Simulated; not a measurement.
## Nudged elastic band of CH5FOZn

- system: CH5FOZn
- method: RKS PBE0-D4/def2-SVP

One setting was made poor on purpose. It belongs to a series of runs on one base structure; here: band between the two ends. Figures and captions count atoms from 1; the log counts them from 0 in places.

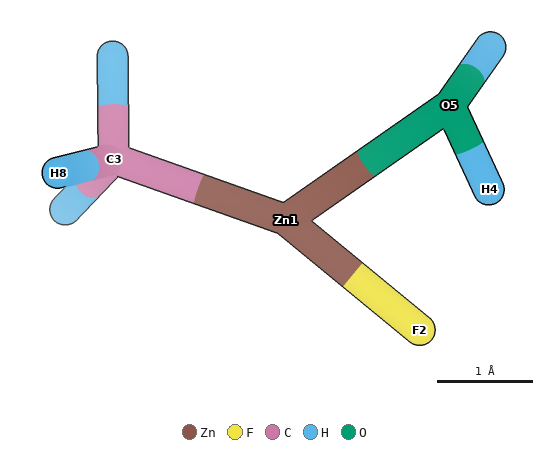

**Figure 1.** The input geometry (stick view, seen at a tilt; atoms are numbered from 1 in the order of the input). Sticks mark near contacts. Bond lengths as drawn: C–H 1.10 Å, C–Zn 1.94 Å, F–Zn 1.83 Å, H–O 0.96 to 0.99 Å and O–Zn 2.19 Å.

The input
```yaml
crystal:
  periodic: [false, false, false]
  atoms:
    - { symbol: Zn, position_ang: [-0.153903, -0.474045, 0.298097] }
    - { symbol: F, position_ang: [-0.848371, -2.137111, 0.006249] }
    - { symbol: C, position_ang: [0.356802, 1.12975, 1.255295] }
    - { symbol: H, position_ang: [-0.361329, -1.652644, -1.559325] }
    - { symbol: O, position_ang: [0.096079, -0.826573, -1.852805] }
    - { symbol: H, position_ang: [-0.338728, 1.336993, 2.082944] }
    - { symbol: H, position_ang: [0.364722, 2.004004, 0.586143] }
    - { symbol: H, position_ang: [1.36638, 1.02609, 1.683283] }
    - { symbol: H, position_ang: [-0.481553, -0.406463, -2.499783] }
basis:
  gaussian: { orbitals: def2-SVP }
hamiltonian:
  xc: pbe0
  dispersion: d4
neb:
  order_check: false
  images: 2
  f_tol: 0.03
  max_iterations: 60
  climbing: true
  final_atoms:
    - { symbol: Zn, position_ang: [-0.04676735, -0.49786802, 0.28989731] }
    - { symbol: F, position_ang: [-0.55093655, -2.22843645, 0.00747035] }
    - { symbol: C, position_ang: [0.37520677, 1.12730414, 1.2556719] }
    - { symbol: H, position_ang: [-0.35246719, -1.63624658, -1.58424696] }
    - { symbol: O, position_ang: [-0.05360835, -0.74441024, -1.88863349] }
    - { symbol: H, position_ang: [-0.50995749, 1.51846427, 1.78115179] }
    - { symbol: H, position_ang: [0.74036185, 1.90917923, 0.57227125] }
    - { symbol: H, position_ang: [1.15624276, 0.94236323, 2.00935988] }
    - { symbol: H, position_ang: [-0.75797546, -0.39034858, -2.44284403] }
  initial_path:
    images:
      - { positions_ang: [[-0.153903, -0.474045, 0.298097], [-0.848371, -2.137111, 0.006249], [0.356802, 1.12975, 1.255295], [-0.361329, -1.652644, -1.559325], [0.096079, -0.826573, -1.852805], [-0.338728, 1.336993, 2.082944], [0.364722, 2.004004, 0.586143], [1.36638, 1.02609, 1.683283], [-0.481553, -0.406463, -2.499783]] }
      - { positions_ang: [[-0.21901033, -0.16767172, 0.0644128], [-0.69807758, -2.11663361, -0.09518319], [0.36619656, 1.19627772, 1.33058381], [-0.322245, -1.7277866, -1.35749867], [0.02667716, -0.83363318, -2.00004609], [-0.36208417, 1.33919043, 2.12440965], [0.5215721, 2.13785292, 0.83565727], [1.30224728, 0.88298174, 1.7646059], [-0.61517701, -0.71057672, -2.66684347]] }
      - { positions_ang: [[-0.18329845, -0.17561272, 0.06167957], [-0.59893277, -2.14707542, -0.09477607], [0.37233148, 1.19546243, 1.33070944], [-0.31929106, -1.7223208, -1.365806], [-0.02321863, -0.80624559, -2.01198892], [-0.41916067, 1.39968086, 2.02381225], [0.64678539, 2.10624467, 0.83103335], [1.23220154, 0.85507282, 1.87329819], [-0.70731783, -0.70520524, -2.64786381]] }
      - { positions_ang: [[-0.04676735, -0.49786802, 0.28989731], [-0.55093655, -2.22843645, 0.00747035], [0.37520677, 1.12730414, 1.2556719], [-0.35246719, -1.63624658, -1.58424696], [-0.05360835, -0.74441024, -1.88863349], [-0.50995749, 1.51846427, 1.78115179], [0.74036185, 1.90917923, 0.57227125], [1.15624276, 0.94236323, 2.00935988], [-0.75797546, -0.39034858, -2.44284403]] }
```

Machine: 2 threads of Intel Xeon (Sapphire Rapids), 16 GiB of memory available, shared host.

Command:
```bash
dft run input.yaml --threads 2 --pin off --max-ram 3072MiB --backend cpu --events-out ev --progress --plain --runs-dir out
```

Log
```
Engine: dft, x86_64-unknown-linux-gnu
Functional definition: PBE0
  parameter a = 0.25
  parameter kappa = 0.804
  parameter beta = 0.06672455060314922
  exchange = (1 - a)*pbe_x(kappa = kappa, mu = beta*pi^2/3) + a*exact_x
  correlation = pbe_c(beta = beta)
1035 factors; integrals over basis functions are off by at most 4.0e-4 eV
mean field evaluation 1: about -54269.3103 eV, gradient 7.3e1 eV
mean field evaluation 2: about -54261.4512 eV, gradient 9.8e1 eV
mean field evaluation 4: about -54279.0690 eV, gradient 3.6e0 eV
mean field evaluation 8: about -54279.1701 eV, gradient 3.6e-1 eV
mean field evaluation 16: about -54279.1703 eV, gradient 7.8e-5 eV
mean field -54279.17029006 eV, -1994.7227164165 hartree, gradient 7.8e-5 eV, S^2 0.000000; 0 other end points of the search recorded, 0 dependent functions left out
the calculation of the forces begins
reference -54279.17032527 eV, -1994.7227177107 hartree; 29, 29 occupied and 69, 69 virtual orbitals, 1035 factors
1035 factors; integrals over basis functions are off by at most 4.4e-4 eV
mean field evaluation 32: about -54279.1701 eV, gradient 7.9e-5 eV
mean field -54279.17005144 eV, -1994.7227076475 hartree, gradient 7.9e-5 eV, S^2 0.000000; 0 other end points of the search recorded, 0 dependent functions left out
[... from here on the field's lines of each further geometry are left out, up to the last ...]
NEB iter   1: max|band force component| = 3.305e0 eV/Å  barrier→ = 0.4753 eV  barrier← = 0.4750 eV  Δτ_max = 0.1946 Å  (102 SCF iters)
NEB iter   2: max|band force component| = 1.016e0 eV/Å  barrier→ = 0.2101 eV  barrier← = 0.2099 eV  Δτ_max = 0.1632 Å  (58 SCF iters)
NEB iter   3: max|band force component| = 6.452e-1 eV/Å  barrier→ = 0.1501 eV  barrier← = 0.1498 eV  Δτ_max = 0.0465 Å  (56 SCF iters)
NEB iter   4: max|band force component| = 5.379e-1 eV/Å  barrier→ = 0.1037 eV  barrier← = 0.1034 eV  Δτ_max = 0.1770 Å  (60 SCF iters)
NEB iter   5: max|band force component| = 4.964e-1 eV/Å  barrier→ = 0.0426 eV  barrier← = 0.0423 eV  CI = image 2  Δτ_max = 0.0984 Å  (57 SCF iters)
NEB iter   6: max|band force component| = 3.731e-1 eV/Å  barrier→ = 0.0141 eV  barrier← = 0.0138 eV  CI = image 1  Δτ_max = 0.0901 Å  (59 SCF iters)
NEB iter   7: max|band force component| = 4.069e-1 eV/Å  barrier→ = 0.0039 eV  barrier← = 0.0036 eV  CI = image 2  Δτ_max = 0.0289 Å  (59 SCF iters)
NEB iter   8: max|band force component| = 6.803e-2 eV/Å  barrier→ = 0.0019 eV  barrier← = 0.0016 eV  CI = image 2  Δτ_max = 0.0251 Å  (60 SCF iters)
NEB iter   9: max|band force component| = 4.034e-2 eV/Å  barrier→ = 0.0013 eV  barrier← = 0.0010 eV  CI = image 2  Δτ_max = 0.0618 Å  (61 SCF iters)
NEB iter  10: max|band force component| = 9.654e-2 eV/Å  barrier→ = 0.0010 eV  barrier← = 0.0007 eV  CI = image 2  Δτ_max = 0.0275 Å  (59 SCF iters)
NEB iter  11: max|band force component| = 4.828e-2 eV/Å  barrier→ = 0.0009 eV  barrier← = 0.0006 eV  CI = image 2  Δτ_max = 0.0309 Å  (60 SCF iters)
the calculation of the forces begins
reference -54279.16987244 eV, -1994.7227010695 hartree; 29, 29 occupied and 69, 69 virtual orbitals, 1035 factors
1035 factors; integrals over basis functions are off by at most 4.4e-4 eV
mean field -54279.16981633 eV, -1994.7226990073 hartree, gradient 1.7e-5 eV, S^2 0.000000; 1 other end points of the search recorded, 0 dependent functions left out
the calculation of the forces begins
reference -54279.16985154 eV, -1994.7227003015 hartree; 29, 29 occupied and 69, 69 virtual orbitals, 1035 factors
NEB iter  12: max|band force component| = 2.365e-2 eV/Å  barrier→ = 0.0005 eV  barrier← = 0.0002 eV  CI = image 2  Δτ_max = 0.0000 Å  (113 SCF iters)
```

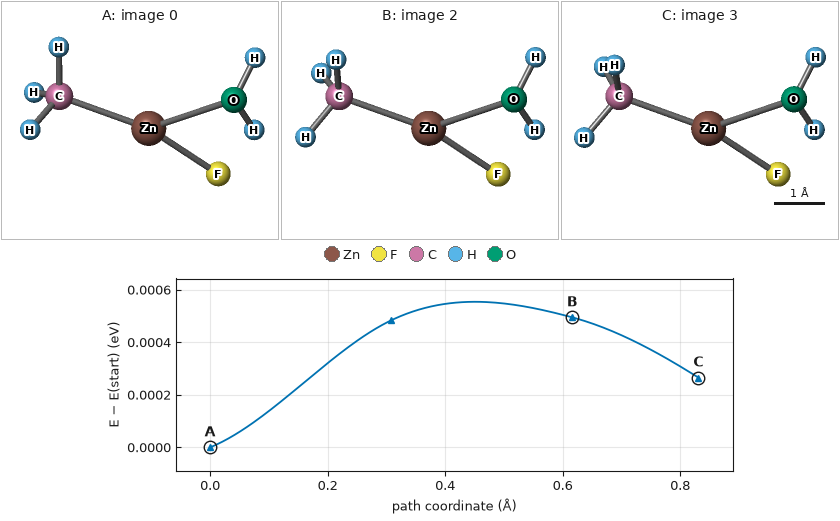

**Figure 2.** Images of the last band (counted from 0; ball-and-stick, seen at an oblique angle) above the energy along the path; the line is a cubic interpolation that uses the forces. The highest image is number 2, 0.000 eV above the start and 0.000 eV above the end (the climbing image); start and end have the same energy. The path is 0.83 Å long. The band converged in 12 iterations.

```
Total energy: -54279.26706935 eV, -1994.7262729899 hartree
Atom 0 at    -0.063445    -0.495155     0.290062 Å, force     0.005971    -0.005452     0.007950 eV/Å
Atom 1 at    -0.577260    -2.223436     0.002220 Å, force    -0.004545     0.005696     0.003010 eV/Å
Atom 2 at     0.358616     1.127010     1.260799 Å, force     0.006272    -0.006718    -0.011015 eV/Å
Atom 3 at    -0.340087    -1.637426    -1.587144 Å, force     0.014676     0.018021     0.000942 eV/Å
Atom 4 at    -0.019173    -0.750661    -1.885176 Å, force    -0.003563    -0.023443     0.001374 eV/Å
Atom 5 at    -0.488931     1.451245     1.884080 Å, force    -0.005828     0.001311     0.003959 eV/Å
Atom 6 at     0.609418     1.946375     0.569632 Å, force    -0.001043     0.000159     0.001957 eV/Å
Atom 7 at     1.221673     0.968937     1.926298 Å, force    -0.002427     0.001342     0.000917 eV/Å
Atom 8 at    -0.700712    -0.386889    -2.460673 Å, force    -0.009513     0.009085    -0.009094 eV/Å
Dipole moment:    -0.172830     0.350523    -0.346994 e Å
this run last wrote the band of iteration 12 to [file]
```

The last band as extended XYZ (Å, eV, eV/Å)
```
9
Properties=species:S:1:pos:R:3:forces:R:3 image=0 energy=-54279.26753
Zn   -0.1539   -0.4740    0.2981    0.0063  -0.0041   0.0121
F    -0.8484   -2.1371    0.0062    0.0043   0.0147  -0.0067
C     0.3568    1.1298    1.2553   -0.0003   0.0021   0.0015
H    -0.3613   -1.6526   -1.5593    0.0040  -0.0069  -0.0111
O     0.0961   -0.8266   -1.8528   -0.0133  -0.0057   0.0122
H    -0.3387    1.3370    2.0829   -0.0008   0.0013   0.0004
H     0.3647    2.0040    0.5861   -0.0013   0.0037   0.0011
H     1.3664    1.0261    1.6833   -0.0023  -0.0053  -0.0051
H    -0.4816   -0.4065   -2.4998    0.0034   0.0003  -0.0044
9
Properties=species:S:1:pos:R:3:forces:R:3 image=1 energy=-54279.26705
Zn   -0.1035   -0.4892    0.2992    0.0019  -0.0114  -0.0049
F    -0.7048   -2.1892    0.0137   -0.0024   0.0203  -0.0042
C     0.3609    1.1284    1.2577   -0.0048  -0.0110  -0.0041
H    -0.3640   -1.6433   -1.5758    0.0236   0.0133  -0.0019
O     0.0304   -0.7859   -1.8707   -0.0152  -0.0228   0.0158
H    -0.4161    1.3921    1.9917    0.0004   0.0018   0.0021
H     0.4835    1.9766    0.5670   -0.0005   0.0044  -0.0022
H     1.3079    0.9987    1.8043    0.0032   0.0008   0.0032
H    -0.5942   -0.3882   -2.4871   -0.0063   0.0046  -0.0037
9
Properties=species:S:1:pos:R:3:forces:R:3 image=2 energy=-54279.26703
Zn   -0.0634   -0.4952    0.2901    0.0060  -0.0055   0.0080
F    -0.5773   -2.2234    0.0022   -0.0045   0.0057   0.0030
C     0.3586    1.1270    1.2608    0.0063  -0.0067  -0.0110
H    -0.3401   -1.6374   -1.5871    0.0147   0.0180   0.0009
O    -0.0192   -0.7507   -1.8852   -0.0036  -0.0234   0.0014
H    -0.4889    1.4512    1.8841   -0.0058   0.0013   0.0040
H     0.6094    1.9464    0.5696   -0.0010   0.0002   0.0020
H     1.2217    0.9689    1.9263   -0.0024   0.0013   0.0009
H    -0.7007   -0.3869   -2.4607   -0.0095   0.0091  -0.0091
9
Properties=species:S:1:pos:R:3:forces:R:3 image=3 energy=-54279.26726
Zn   -0.0468   -0.4979    0.2899    0.0057   0.0204   0.0098
F    -0.5509   -2.2284    0.0075   -0.0038  -0.0180   0.0025
C     0.3752    1.1273    1.2557   -0.0016  -0.0086  -0.0054
H    -0.3525   -1.6362   -1.5842    0.0023   0.0036   0.0015
O    -0.0536   -0.7444   -1.8886   -0.0045  -0.0045  -0.0114
H    -0.5100    1.5185    1.7812   -0.0008   0.0010   0.0009
H     0.7404    1.9092    0.5723    0.0004   0.0005  -0.0021
H     1.1562    0.9424    2.0094   -0.0001   0.0007   0.0030
H    -0.7580   -0.3903   -2.4428    0.0025   0.0049   0.0012
```

Summary

| quantity | value |
| --- | --- |
| outcome | converged |
| highest image above the start | 0.001 eV |
| highest image above the end | 0.000 eV |
| wall time | 48 s (CPU time 92 s) |
| peak memory | 0.23 GiB |

Notes

A deliberately poor setting: few images. Whether the highest image is a saddle point, and of what order, was not checked.
